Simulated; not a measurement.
## Stack of 1T-PtSe2 under alpha-Al2Se3 ferroelectric layer, shifted by a third of the diagonal in a perpendicular field

Aim: how the stack of 1T-PtSe2 under alpha-Al2Se3 ferroelectric layer, shifted by a third of the diagonal screens a field along its normal, and what the field does to its bands. A positive field points along +c.

Main program and level: unnamed code; plane-wave DFT, PBE-D3(BJ), built-in PAW.

## (1) The structure

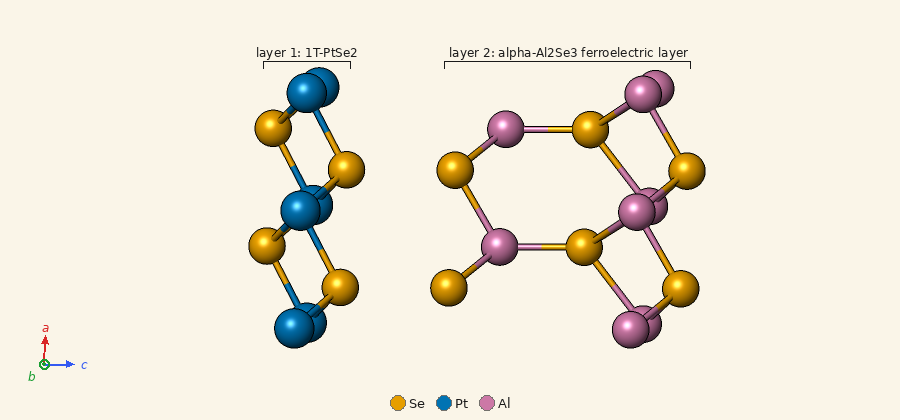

The cell as given, from the side, with the c axis across the page (selenium orange, platinum blue, aluminium pink). 2×1×1 cells are drawn. Some periodic images of atoms are drawn too.

The cell holds 8 atoms: 5 Se, 1 Pt and 2 Al. Its edges and angles: a = 3.770 Å, b = 3.770 Å, c = 54.980 Å, α = 90.0°, β = 90.0°, γ = 120.0°. Regions: layer 1: 1T-PtSe2, 3 atoms (2 Se and 1 Pt); layer 2: alpha-Al2Se3 ferroelectric layer, 5 atoms (3 Se and 2 Al). Vacuum lies along c.

## (2) Relaxation

The starting cell is a guess, so the in-plane lattice and the atoms are relaxed first, with the slab cut off from its images along the normal.

The input, input.yaml:

```yaml
crystal:
  lattice:
    - [3.77, 0.0, 0.0]
    - [-1.885, 3.2649157723, 0.0]
    - [0.0, 0.0, 54.9798362535]
  atoms:
    - { symbol: Se, position: [0.6666666667, 0.3333333333, 0.391052456] }
    - { symbol: Pt, position: [0.0, 0.0, 0.4116756331] }
    - { symbol: Se, position: [0.3333333333, 0.6666666667, 0.4322988101] }
    - { symbol: Se, position: [0.3333333333, 0.6666666667, 0.4886831178] }
    - { symbol: Al, position: [0.6666666667, 0.3333333333, 0.5117822567] }
    - { symbol: Se, position: [0.6666666667, 0.3333333333, 0.5556165087] }
    - { symbol: Al, position: [0.0, 0.0, 0.586211936] }
    - { symbol: Se, position: [0.3333333333, 0.6666666667, 0.608947544] }
  periodic: [true, true, false]
kpoints:
  mp_grid: { grid: [12, 12, 1] }
hamiltonian:
  xc: pbe
  dispersion: d3bj
scf:
  occupations: { method: fermi_dirac, width: 0.05 }
  convergence: { dr2_threshold: 1.0e-09 }
relax:
  f_tol: 0.004
  max_steps: 90
  cell: {}
output:
  write_potential: true
  write_density: true
  volumetric_format: npy
```

Run with:

```bash
> dft run input.yaml --threads 4 --pin off --max-ram 6144MiB --backend cpu --events-out ev --progress --plain --runs-dir out
```

Numbers of over 12 decimals in the logs are rounded to 6 here.

The program printed:

```text
Warning: relax.cell: scf.convergence.dr2_threshold = 1e-9 eV is looser than the 1.65592659599e-10 eV advised for a relaxation that steers and ends on the stress (1e-10 eV for each atom of the cell: 8, times the square of relax.cell.stress_2d_tol = 0.05 N/m over 22.0 Å (the atoms' height at the walk's start and 5 Å past either face), 2.275e-2 GPa, over a crystal's default 0.05). What an SCF threshold leaves in a stress goes as its square root, and in the free energy as the threshold itself, and one threshold admits the most on a small cell: [figures from the program's tests cut] Set scf.convergence.dr2_threshold to 1.65592659599e-10 eV or tighter. [rest of the remark cut]
Engine: dft, x86_64-unknown-linux-gnu
Pseudopotentials: kind: paw
Pseudopotential: Se, paw, valence charge 16, recommended cutoff 420 eV (normal), Se.paw
Pseudopotential: Pt, paw, valence charge 18, recommended cutoff 420 eV (normal), Pt.paw
Pseudopotential: Al, paw, valence charge 3, recommended cutoff 420 eV (normal), Al.paw
Functional definition: PBE
  parameter kappa = 0.804
  parameter beta = 0.066725
  exchange = pbe_x(kappa = kappa, mu = beta*pi^2/3)
  correlation = pbe_c(beta = beta)
Crystal: 8 atoms, lattice volume = 676.732 Å³
Basis set: ecut = 420 eV, 13275 PW (Γ), exchange–correlation on 54×54×750 points (8 copies of the dense FFT grid, shifted against one another)
Bands: 63, of which v1, the nominal top of the filled ones, is band 52 counted from 1 (51 counted from 0)
Symmetry: 6 space group operations
Space group: P3m1 (ITA 156), of the structure as read, at distance tolerance 8.8e-5 Å
k-points: 19 of 144 (time reversal used)
Non-local potential: Se, projectors of the file, l = 0: 2, l = 1: 2, l = 2: 3, l = 3: 1
Non-local potential: Pt, projectors of the file, l = 0: 3, l = 1: 2, l = 2: 2, l = 3: 1
Non-local potential: Al, projectors of the file, l = 0: 2, l = 1: 2, l = 2: 1
PAW form: soft (Blöchl's): semilocal exchange-correlation on the pseudo side does not see the compensation charge
PAW one-centre angular grid: Se, 590 points (default); XC on 64 Gauss nodes
PAW one-centre angular grid: Pt, 590 points (default); XC on 64 Gauss nodes
PAW one-centre angular grid: Al, 110 points (default); XC on 64 Gauss nodes
Initial density: superposition of atomic densities (neutral atoms: chi_scale 0, normalization atom), corrected by the library's trained network
Initial wavefunctions: pseudopotential atomic-orbital guess
Functional: x = pbe(κ = 0.804, μ = 0.219515), c = pbe(β = 0.066725)
SCF iter   1: F=—  HF=-40950.549214 eV  |F-HF|=—  |Δ(HF+E_count)|=         —  Δρ=1.74e-3  dr2=4.95e-1  ethr=1.77e-3  ⟨swp⟩=14.6  Hψ=7000  notcnv=0  defer=20
preconditioner: auto → Resta (q_TF=auto, 1.997 Å⁻¹)  ε∞=2.0  [insulator: Δε(μ)=0.983 eV  Ē_g=9.566 eV  σ=0.050 eV  W_gap=1.00  n_scr=88 (ndim 8)  ℏωp=9.7 eV  f_vac=0.718  D(μ)=0.00/eV (n_scr^D=0)  ε∞_Penn≈2.0  vacuum switching on, ρ_ref=6.6e-3 e/Å³]
SCF iter   2: F=—  HF=-40950.834245 eV  |F-HF|=—  |Δ(HF+E_count)|=   2.85e-1  Δρ=8.37e-3  dr2=3.05e1  ethr=4.76e-4  ⟨swp⟩=4.6  Hψ=2262  notcnv=0  defer=79  recentre
preconditioner: auto → LDOS  [metal: Δε(μ)=0.003 eV  Ē_g=9.556 eV  σ=0.050 eV  W_gap=0.01  n_scr=88 (ndim 8)  ℏωp=9.7 eV  f_vac=0.718  D(μ)=4.75/eV (n_scr^D=18)  β→1.0]
SCF iter   3: F=—  HF=-40950.520831 eV  |F-HF|=—  |Δ(HF+E_count)|=   3.13e-1  Δρ=1.34e-3  dr2=3.52e-1  ethr=4.76e-4  ⟨swp⟩=4.2  Hψ=2131  notcnv=0  defer=70
SCF iter   4: F=—  HF=-40950.497801 eV  |F-HF|=—  |Δ(HF+E_count)|=   2.30e-2  Δρ=8.53e-4  dr2=1.35e-1  ethr=3.38e-4  ⟨swp⟩=2.4  Hψ=1914  notcnv=0  defer=90
SCF iter   5: F=—  HF=-40950.490045 eV  |F-HF|=—  |Δ(HF+E_count)|=   7.76e-3  Δρ=4.43e-4  dr2=5.07e-2  ethr=1.30e-4  ⟨swp⟩=3.0  Hψ=1642  notcnv=0  defer=91
SCF iter   6: F=—  HF=-40950.487280 eV  |F-HF|=—  |Δ(HF+E_count)|=   2.77e-3  Δρ=3.27e-4  dr2=3.27e-2  ethr=4.87e-5  ⟨swp⟩=2.1  Hψ=1587  notcnv=0  defer=95
SCF iter   7: F=—  HF=-40950.485941 eV  |F-HF|=—  |Δ(HF+E_count)|=   1.34e-3  Δρ=2.62e-4  dr2=1.79e-2  ethr=3.15e-5  ⟨swp⟩=2.0  Hψ=1745  notcnv=0  defer=100
SCF iter   8: F=—  HF=-40950.485083 eV  |F-HF|=—  |Δ(HF+E_count)|=   8.58e-4  Δρ=1.83e-4  dr2=1.14e-2  ethr=1.72e-5  ⟨swp⟩=1.9  Hψ=1356  notcnv=0  defer=100
SCF iter   9: F=—  HF=-40950.483915 eV  |F-HF|=—  |Δ(HF+E_count)|=   1.17e-3  Δρ=8.05e-5  dr2=1.60e-3  ethr=1.10e-5  ⟨swp⟩=2.1  Hψ=1499  notcnv=0  defer=100
SCF iter  10: F=—  HF=-40950.483700 eV  |F-HF|=—  |Δ(HF+E_count)|=   2.15e-4  Δρ=3.31e-5  dr2=3.02e-5  ethr=1.54e-6  ⟨swp⟩=2.5  Hψ=1650  notcnv=0  defer=103
SCF iter  11: F=—  HF=-40950.483691 eV  |F-HF|=—  |Δ(HF+E_count)|=   9.53e-6  Δρ=1.76e-5  dr2=5.29e-6  ethr=2.91e-8  ⟨swp⟩=3.9  Hψ=2072  notcnv=0  defer=103
SCF iter  12: F=—  HF=-40950.483653 eV  |F-HF|=—  |Δ(HF+E_count)|=   3.76e-5  Δρ=6.38e-6  dr2=2.39e-7  ethr=5.09e-9  ⟨swp⟩=3.3  Hψ=2048  notcnv=0  defer=103
SCF iter  13: F=—  HF=-40950.483654 eV  |F-HF|=—  |Δ(HF+E_count)|=   1.27e-6  Δρ=2.04e-6  dr2=5.13e-8  ethr=2.30e-10  ⟨swp⟩=3.5  Hψ=2246  notcnv=0  defer=103
SCF iter  14: F=—  HF=-40950.483655 eV  |F-HF|=—  |Δ(HF+E_count)|=   1.38e-7  Δρ=7.58e-7  dr2=6.36e-9  ethr=4.93e-11  ⟨swp⟩=3.1  Hψ=1880  notcnv=0  defer=103
SCF iter  15: F=—  HF=-40950.483655 eV  |F-HF|=—  |Δ(HF+E_count)|=   9.71e-9  Δρ=3.68e-7  dr2=4.13e-9  ethr=6.11e-12  ⟨swp⟩=3.1  Hψ=1964  notcnv=0  defer=103
SCF iter  16: F=—  HF=-40950.483655 eV  |F-HF|=—  |Δ(HF+E_count)|=  2.91e-10  Δρ=2.18e-7  dr2=1.34e-9  ethr=3.97e-12  ⟨swp⟩=2.7  Hψ=1586  notcnv=0  defer=103
SCF iter  17: F=-40950.483655 eV  HF=-40950.483655 eV  |F-HF|=1.63e-9  |Δ(HF+E_count)|=  4.37e-11  Δρ=1.04e-7  dr2=9.99e-11  ethr=1.00e-12  ⟨swp⟩=10.9  Hψ=7359  notcnv=0
SCF 1 converged in 17 iterations: F = -40950.483655 eV  dr2 = 9.99e-11
  greatest PAW one-centre occupation: 1.000 electrons in one spin orbital (limit 2), on the Pt atom at site 1 (counted from 0), in its partial waves of l = 0
relax step   1: F+E_penalty+E_count = -40950.48365458 eV  Δ(F+E_penalty+E_count) = +0.000e0 eV  max|allowed force component| = 1.933e0 eV/Å  Δτ_max = 0.0000 Å  P = +1.854 N/m  Ω = 676.732 Å³  fix = [c, alpha, beta]  reactions: c +0.000 N/m  (17 SCF iters, accepted)
Crystal: 8 atoms, lattice volume = 676.318 Å³
Basis set: ecut = 420 eV, 13263 PW (Γ), exchange–correlation on 54×54×750 points (8 copies of the dense FFT grid, shifted against one another)
Initial density: handed on by an earlier stage of this run
Initial wavefunctions: those handed on with the density
iter 1 solved again at ethr=9.93e-5 eV; its pass at ethr=3.10e-3 eV (dr2=1.03e-1 eV) is discarded
[...]
relax step   7: F+E_penalty+E_count = -40951.08423358 eV  Δ(F+E_penalty+E_count) = -5.559e-4 eV  max|allowed force component| = 8.432e-3 eV/Å  Δτ_max = 0.0116 Å  P = +0.017 N/m  Ω = 660.894 Å³  energy of the carried Pulay correction = +6.814e-4 eV  fix = [c, alpha, beta]  reactions: c +0.000 N/m  (10 SCF iters, accepted)
[...]
relax step   8: F+E_penalty+E_count = -40951.08421998 eV  Δ(F+E_penalty+E_count) = +1.360e-5 eV  max|allowed force component| = 2.432e-2 eV/Å  Δτ_max = 0.0036 Å  P = -0.011 N/m  Ω = 661.025 Å³  energy of the carried Pulay correction = +6.757e-4 eV  fix = [c, alpha, beta]  (9 SCF iters, rejected (line search))
[...]
relax step   9: F+E_penalty+E_count = -40951.08424080 eV  Δ(F+E_penalty+E_count) = -7.217e-6 eV  max|allowed force component| = 7.784e-4 eV/Å  Δτ_max = 0.0017 Å  P = +0.003 N/m  Ω = 660.954 Å³  energy of the carried Pulay correction = +6.788e-4 eV  fix = [c, alpha, beta]  reactions: c +0.000 N/m  (9 SCF iters, accepted)
Basis set: ecut = 420 eV, 13023 PW (Γ), exchange–correlation on 50×50×750 points (8 copies of the dense FFT grid, shifted against one another)
Initial wavefunctions: pseudopotential atomic-orbital guess (no wavefunctions were taken with the density)
iter 1 solved again at ethr=6.49e-7 eV; its pass at ethr=3.10e-3 eV (dr2=6.75e-4 eV) is discarded
SCF iter   1: F=—  HF=-40951.083746 eV  |F-HF|=—  |Δ(HF+E_count)|=         —  Δρ=1.42e-5  dr2=2.33e-7  ethr=6.49e-7  ⟨swp⟩=6.2  Hψ=11698  notcnv=0
eigensolver tolerance schedule: the retry pair's looser diagonalisation over-reported the residual by 2900.89 of it (diagonalisation noise at 1.55 of the residual, at the tolerance the schedule requests for it); recorded, not acted on — ethr = c·dr2/N_el stays at c = 1.0e-1
preconditioner: auto → Resta (q_TF=auto, 2.005 Å⁻¹)  ε∞=2.0  [insulator: Δε(μ)=0.487 eV  Ē_g=9.567 eV  σ=0.050 eV  W_gap=0.98  n_scr=88 (ndim 8)  ℏωp=9.8 eV  f_vac=0.710  D(μ)=0.04/eV (n_scr^D=0)  ε∞_Penn≈2.0  vacuum switching on, ρ_ref=6.6e-3 e/Å³]
SCF iter   2: F=—  HF=-40951.083614 eV  |F-HF|=—  |Δ(HF+E_count)|=   1.32e-4  Δρ=7.42e-6  dr2=1.46e-7  ethr=2.24e-10  ⟨swp⟩=5.2  Hψ=3911  notcnv=0
SCF iter   3: F=—  HF=-40951.083614 eV  |F-HF|=—  |Δ(HF+E_count)|=   9.39e-8  Δρ=3.70e-6  dr2=2.97e-7  ethr=1.41e-10  ⟨swp⟩=2.9  Hψ=2474  notcnv=0
SCF iter   4: F=—  HF=-40951.083614 eV  |F-HF|=—  |Δ(HF+E_count)|=   9.91e-9  Δρ=1.54e-6  dr2=2.57e-8  ethr=1.41e-10  ⟨swp⟩=2.8  Hψ=1639  notcnv=0
SCF iter   5: F=—  HF=-40951.083614 eV  |F-HF|=—  |Δ(HF+E_count)|=   3.09e-9  Δρ=7.16e-7  dr2=1.35e-8  ethr=2.47e-11  ⟨swp⟩=2.9  Hψ=1768  notcnv=0
SCF iter   6: F=—  HF=-40951.083614 eV  |F-HF|=—  |Δ(HF+E_count)|=  5.97e-10  Δρ=3.47e-7  dr2=1.46e-9  ethr=1.30e-11  ⟨swp⟩=2.8  Hψ=1638  notcnv=0
SCF iter   7: F=-40951.083614 eV  HF=-40951.083614 eV  |F-HF|=6.40e-10  |Δ(HF+E_count)|=  5.97e-10  Δρ=1.94e-7  dr2=9.56e-11  ethr=1.00e-12  ⟨swp⟩=18.8  Hψ=8674  notcnv=0
SCF 10 converged in 7 iterations: F = -40951.083614 eV  dr2 = 9.56e-11
relax step  10: F+E_penalty+E_count = -40951.08361384 eV  Δ(F+E_penalty+E_count) = +6.270e-4 eV  max|allowed force component| = 8.245e-4 eV/Å  Δτ_max = 0.0000 Å  P = -0.001 N/m  Ω = 660.954 Å³  fix = [c, alpha, beta]  reactions: c -0.000 N/m  stress off target by 1.11e-3 N/m on what of the cell is left free  SCF on the basis re-selected at this cell (its energy is not comparable with the rows above)  (7 SCF iters)
basis re-selected at this cell: Δ(F+E_penalty+E_count) = +6.270e-4 eV, ΔP = -0.004 N/m vs the last step (what re-selecting the basis moved, of the pressure what is left beyond the Pulay correction that the steps carried, after the strain that the cell walked since its last selection, with what the two solves' SCF thresholds leave and, on support functions, any second-order correction that the steps lacked; it is no measure of the basis error at this ecutwfc). The dense FFT grid was sized anew with the basis: this SCF ran on 25×25×375 points, the steps before it on 27×27×375, so part of this shift can come from that change (see relax.cell in the input reference). [rest of the remark cut]
WARN: The input density's exchange-correlation potential varies sharply where the density is thin. Do not read a vacuum level from v_tot or v_xc, or from such a field of the output density. On a cell that repeats whose density bears no net charge and no dipole along the vacuum's axis use v_es (v_loc + v_h of the components); under efield.dipole_correction with no amplitude use v_es + v_field, which holds any external [...]
SCF converged after 7 iterations
Free energy (F): -40951.083614 eV
Harris-Foulkes:  -40951.083614 eV  (|F-HF|=6.40e-10)
Internal energy: -40951.082998 eV  (E = F + TS)
E sigma→0 (E₀):  -40951.083306 eV
Entropy (-TS):   -0.000615 eV (-0.077 meV/atom)
Fermi energy:    -5.324968 eV
--- Per-component energies (eV) ---
  E_band       = -3729.996994
  E_kinetic    = 1278.565044
  E_local      = -710240.784371  (includes V_loc(G=0)·N_el)
  E_nonlocal   = -2759.740172
  E_hartree    = 354023.257599
  E_xc         = -863.762406
  E_vxc        = -853.586089  (∫ρ·V_xc dr)
  E_paw        = -19944.865408  (= ΣΔE_a)
  E_vpaw       = 799.033646  (= ΣTr[D̂ρ^β])
  E_aug_tail   = -0.002765  (compensation charges beyond the density's cutoff)
  E_ewald      = 337558.689371
  E_disp       = -2.439891  (pairwise vdW)
  E_smearing   = -0.000615  (= −TS)
  E_closure    = 0.000000  (closes the sum)
  Σ components = -40951.083614   (vs F -40951.083614, Δ=0.00e0)
--- Forces (eV/Å), atoms counted from 1 ---
  atom   1  Se     0.00000000     0.00000000    -0.00082384
  atom   2  Pt     0.00000000    -0.00000000    -0.00069553
  atom   3  Se     0.00000000    -0.00000000    -0.00029708
  atom   4  Se     0.00000000    -0.00000000     0.00011380
  atom   5  Al     0.00000000     0.00000000     0.00027494
  atom   6  Se     0.00000000    -0.00000000     0.00019107
  atom   7  Al     0.00000000    -0.00000000     0.00042592
  atom   8  Se     0.00000000     0.00000000     0.00081620
  max |Σ_I F_I| component: 5.49e-6 eV/Å
--- 2D stress c σ (N/m, compression-positive) ---
       -0.001111       0.000000      -0.000000
        0.000000      -0.001111      -0.000000
       -0.000000      -0.000000      -0.000000
  P = ½ c Tr σ = -0.0011 N/m
--- Band table (eV; the first three rows and the last of 19) ---
  k-point 0: bands = [... 48 lower, -6.0633, -6.0633, -5.6179, -5.6179, -3.6578, -3.5387, -3.5387, -2.4195, ... 7 higher]
  k-point 1: bands = [... 48 lower, -6.4225, -6.2601, -5.9704, -5.5761, -4.0331, -3.6516, -3.2288, -2.0602, ... 7 higher]
  k-point 2: bands = [... 48 lower, -6.5862, -6.5577, -6.4140, -5.6066, -4.8500, -3.8554, -2.7916, -2.0867, ... 7 higher]
  k-point 18: bands = [... 48 lower, -7.6369, -7.4693, -7.4088, -6.0631, -4.7287, -4.6899, -3.5432, -2.4284, ... 7 higher]
  the weakly bound empty levels are not read free of the cell's end (no_gap_told)
--- Relaxed structure (9 steps of the walk, 7 accepted, 1 SCFs on fresh bases) ---
  F+E_penalty+E_count = -40951.08361384 eV   max|allowed force component| = 8.245e-4 eV/Å   (the final SCF, on the basis selected at the relaxed cell)
  cell:  # Å, volume = 660.9539 Å³
    - [3.725792, 0, 0]
    - [-1.862896, 3.226630, 0]
    - [0, 0, 54.9798362535]
  atoms:
    - { symbol: Se, position: [0.666667, 0.333333, 0.381491] }
    - { symbol: Pt, position: [-1.1758730862223736e-17, 0, 0.405386] }
    - { symbol: Se, position: [0.333333, 0.666667, 0.429229] }
    - { symbol: Se, position: [0.333333, 0.666667, 0.496153] }
    - { symbol: Al, position: [0.666667, 0.333333, 0.517056] }
    - { symbol: Se, position: [0.666667, 0.333333, 0.559088] }
    - { symbol: Al, position: [2.7490789185444182e-18, 0, 0.587682] }
    - { symbol: Se, position: [0.333333, 0.666667, 0.610183] }
```

Elapsed: 9.2 min, on 4 threads of Intel Xeon at 2.50GHz (Skylake/Cascade Lake), shared host; peak memory 1.7 GiB.

The steps of the relaxation:

```
step  energy less that of the first step (eV)  largest force component (eV/Å)  volume (Å³)
   1                                   0.0000                          1.9330       676.73
   2                                  -0.4669                          0.5267       676.32
   3                                  -0.5732                          0.2529       672.84
   4                                  -0.5940                          0.1112       667.71
   5                                  -0.6000                          0.0559       661.33
   6                                  -0.5965                          0.2638       661.14
   7                                  -0.6006                          0.0084       660.89
   8                                  -0.6006                          0.0243       661.03
   9                                  -0.6006                          0.0008       660.95
 10*                                  -0.6000                          0.0008       660.95
```

Relaxation steps marked * repeat the geometry before them on a plane-wave basis chosen anew for their cell, so energy and pressure can jump there. Relaxation steps 6, 8 were tried and not accepted.

Forces are held to the 6 operations that the run works with; a distortion that breaks them can't arise in this run.

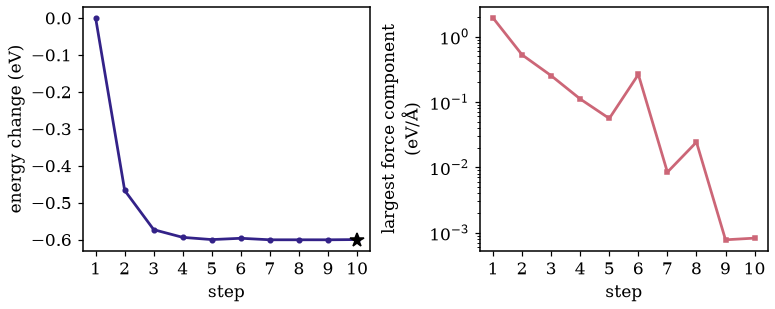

Energy and largest force along the relaxation. Stars mark steps on a basis chosen anew.

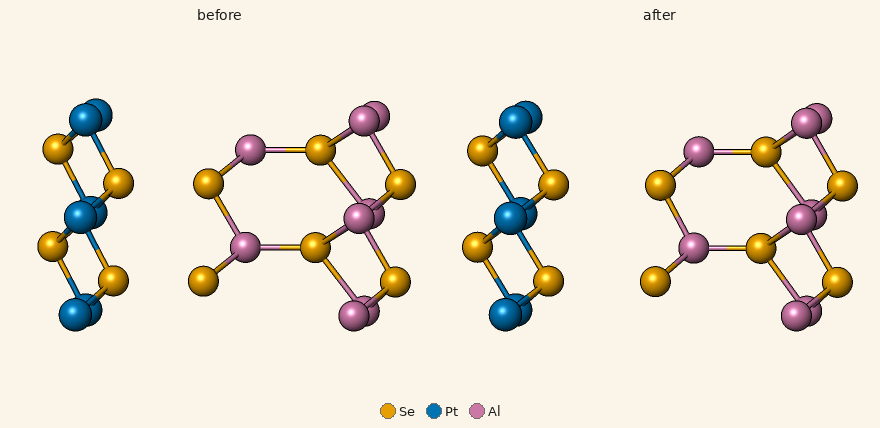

The structure before and after the relaxation, drawn at the same scale.

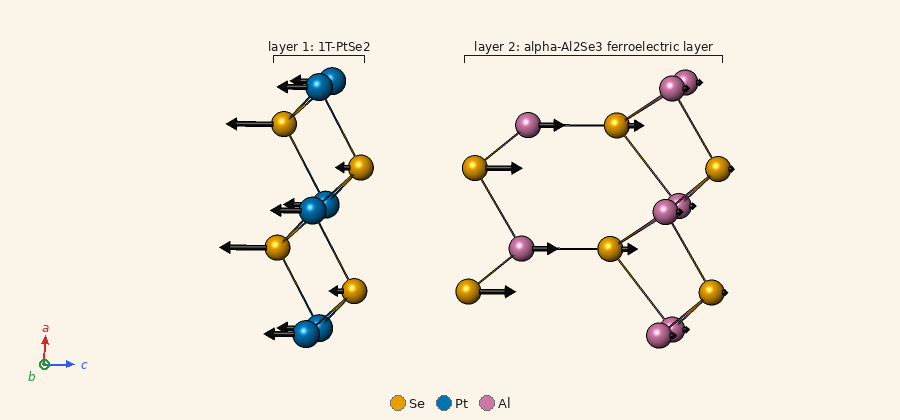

Displacements in the relaxation, exaggerated, measured against the changing cell; the longest in the cell stands for 0.53 Å. 2×1×1 cells are drawn. Some periodic images of atoms are drawn too.

```
cell as run  before  after  change
      a (Å)   3.770  3.726  -1.2 %
      b (Å)   3.770  3.726  -1.2 %
```

The atoms that moved most (Å, along periodic axes as changes of fractional coordinates times the final cell, across vacuum about the mean position):

```
atom     dx     dy      dz  length
 Se1  0.000  0.000  -0.526   0.526
 Se4  0.000  0.000   0.411   0.411
 Pt2  0.000  0.000  -0.346   0.346
 Al5  0.000  0.000   0.290   0.290
 Se6  0.000  0.000   0.191   0.191
 Se3  0.000  0.000  -0.169   0.169
 Al7  0.000  0.000   0.081   0.081
 Se8  0.000  0.000   0.068   0.068
```

This step gave:

* energy at zero smearing: -40951.0833 eV

The lattice constant a goes from 3.770 to 3.726 Å.

(Continued in part 2 of 2.)

[Logs are printed without paths, hosts, clocks, repeated set-up lines and the standing remarks that a program may print on its own settings, such as how far it seeks lower states.]

[Hosts, paths, dates, database ids (printed as entryN), source tags and the programs' standing remarks are cut or masked in the printed files.]

[Maps of the electrostatic potential energy from the program leave out the sawtooth potential of an applied field or a dipole correction, so their vacuum need not be flat; planar profiles and work functions include it.]
